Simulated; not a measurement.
**Two runs on C₈H₁₈F₂N₂W**

System: C₈H₁₈F₂N₂W (W(NtBu)2F2).
Method of run A: RKS PBE0-D4/def2-TZVP.

The geometry comes from this level: PBE-D4/def2-SVP. Text and figures count atoms from 1; the logs count them from 0 in places.

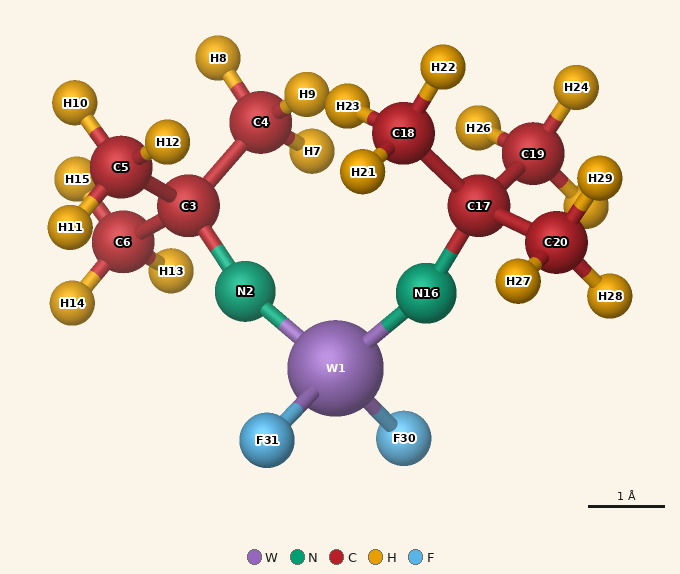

Fig. 1: The structure as given in the input (ball-and-stick view, seen at a tilt; atoms are numbered from 1 in the order of the input). Sticks mark near contacts. Bond lengths as drawn: C–C 1.54 Å, C–H 1.11 Å, C–N 1.45 Å, F–W 1.90 Å and N–W 1.76 Å.

### Input, run A
```yaml
crystal:
  periodic: [false, false, false]
  atoms:
    - {symbol: W, position_ang: [-1.765330, 0.090266, -1.265296]}
    - {symbol: N, position_ang: [-1.759422, 0.054699, 0.496167]}
    - {symbol: C, position_ang: [-1.347810, 0.006075, 1.881600]}
    - {symbol: C, position_ang: [-0.112305, 0.902344, 2.095868]}
    - {symbol: C, position_ang: [-1.024080, -1.455834, 2.251460]}
    - {symbol: C, position_ang: [-2.525365, 0.524629, 2.734654]}
    - {symbol: H, position_ang: [-0.324782, 1.942545, 1.778257]}
    - {symbol: H, position_ang: [0.179269, 0.914945, 3.165704]}
    - {symbol: H, position_ang: [0.749707, 0.529315, 1.508897]}
    - {symbol: H, position_ang: [-0.734180, -1.533120, 3.319022]}
    - {symbol: H, position_ang: [-1.905969, -2.104180, 2.080227]}
    - {symbol: H, position_ang: [-0.188502, -1.839877, 1.633065]}
    - {symbol: H, position_ang: [-2.772888, 1.569796, 2.462293]}
    - {symbol: H, position_ang: [-3.426203, -0.098431, 2.568616]}
    - {symbol: H, position_ang: [-2.267868, 0.493075, 3.812854]}
    - {symbol: N, position_ang: [-0.109588, 0.056027, -1.871201]}
    - {symbol: C, position_ang: [1.336601, -0.001009, -1.899456]}
    - {symbol: C, position_ang: [1.827412, -1.133838, -0.976129]}
    - {symbol: C, position_ang: [1.901775, 1.358576, -1.440758]}
    - {symbol: C, position_ang: [1.761114, -0.286797, -3.355868]}
    - {symbol: H, position_ang: [1.390325, -2.104391, -1.285011]}
    - {symbol: H, position_ang: [2.932528, -1.219309, -1.015200]}
    - {symbol: H, position_ang: [1.532114, -0.940660, 0.074155]}
    - {symbol: H, position_ang: [3.010149, 1.354792, -1.482609]}
    - {symbol: H, position_ang: [1.529986, 2.173494, -2.092809]}
    - {symbol: H, position_ang: [1.591259, 1.580573, -0.400937]}
    - {symbol: H, position_ang: [1.343425, -1.254112, -3.699673]}
    - {symbol: H, position_ang: [1.389337, 0.509591, -4.030274]}
    - {symbol: H, position_ang: [2.866524, -0.331093, -3.437734]}
    - {symbol: F, position_ang: [-2.495155, 1.769567, -1.773054]}
    - {symbol: F, position_ang: [-2.582079, -1.527647, -1.836848]}
basis:
  gaussian: {orbitals: def2-TZVP, initial_orbitals: start.molden}
hamiltonian: {xc: pbe0, dispersion: d4}
scf: {omitted_lower_state_checks: [starts]}
output: {orbitals: {seedname: orbitals}}
```

Command:
```bash
dft run in.yaml --threads 4 --pin off --events-out ev --progress --plain --max-ram 6963MiB
```

Hardware: 4 threads of Arm Neoverse V1, 23 GiB of memory available, shared host.

### Output (run A)
```
Functional definition: PBE0
  parameter a = 0.25
  parameter kappa = 0.804
  parameter beta = 0.06672455060314922
  exchange = (1 - a)*pbe_x(kappa = kappa, mu = beta*pi^2/3) + a*exact_x
  correlation = pbe_c(beta = beta)
these checks for a lower state are left out or cut short: starts
3254 factors; their error is unknown
mean field evaluation 1: about -18813.2540 eV, gradient 2.4e2 eV
mean field evaluation 2: about -18821.6967 eV, gradient 8.3e0 eV
mean field evaluation 4: about -18821.8841 eV, gradient 8.4e-1 eV
mean field evaluation 8: about -18821.8854 eV, gradient 1.6e-5 eV
mean field -18821.88540988 eV, -691.6915308808 hartree, gradient 1.6e-5 eV, S^2 0.000000; 0 other end points of the search recorded, 0 dependent functions left out
reference -18821.88546047 eV, -691.6915327400 hartree; 56, 56 occupied and 464, 464 virtual orbitals, 3254 factors
Total energy: -18822.70817795 eV, -691.7217670499 hartree
Checks for a lower state left out: starts
```

For run B the input was changed thus:
```diff
-hamiltonian: {xc: pbe0, dispersion: d4}
+hamiltonian: {xc: r2scan, dispersion: d4}
```

Predict how the results change.

The total energies belong to different models, so their difference says nothing on which is more stable or more accurate. The HOMO goes from −7.13 to −6.14 eV. The LUMO goes from −1.26 to −1.93 eV.

### Output (run B)
```
Functional definition: r2SCAN
  parameter k0 = 0.174
  parameter k1 = 0.065
  parameter a1 = 4.9479
  exchange = r2scan_x(k0 = k0, k1 = k1, a1 = a1)
  correlation = r2scan_c
these checks for a lower state are left out or cut short: starts
3178 factors; their error is unknown
mean field evaluation 1: about -18833.7212 eV, gradient 8.2e0 eV
mean field evaluation 2: about -18833.8387 eV, gradient 1.1e-1 eV
mean field evaluation 4: about -18833.7600 eV, gradient 1.1e-3 eV
mean field -18833.75996696 eV, -692.1279128048 hartree, gradient 1.5e-5 eV, S^2 0.000000; 0 other end points of the search recorded, 0 dependent functions left out
reference -18833.75998656 eV, -692.1279135252 hartree; 56, 56 occupied and 464, 464 virtual orbitals, 3178 factors
Total energy: -18834.03693583 eV, -692.1380912229 hartree
Checks for a lower state left out: starts
```

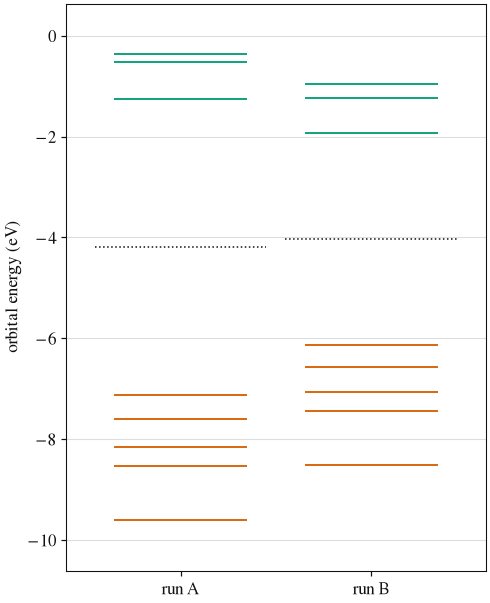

Fig. 2: The five highest filled and three lowest empty orbital energies of the two runs; the dotted lines part filled from empty levels. The HOMO–LUMO gap is 5.87 eV in run A and 4.21 eV in run B.

### The two runs side by side

```csv
quantity,run A,run B
outcome,converged,converged
total energy (hartree),−691.721767,−692.138091
HOMO (eV),−7.13,−6.14
LUMO (eV),−1.26,−1.93
basis functions,520,520
wall time (shared host),46 s,33 s
```
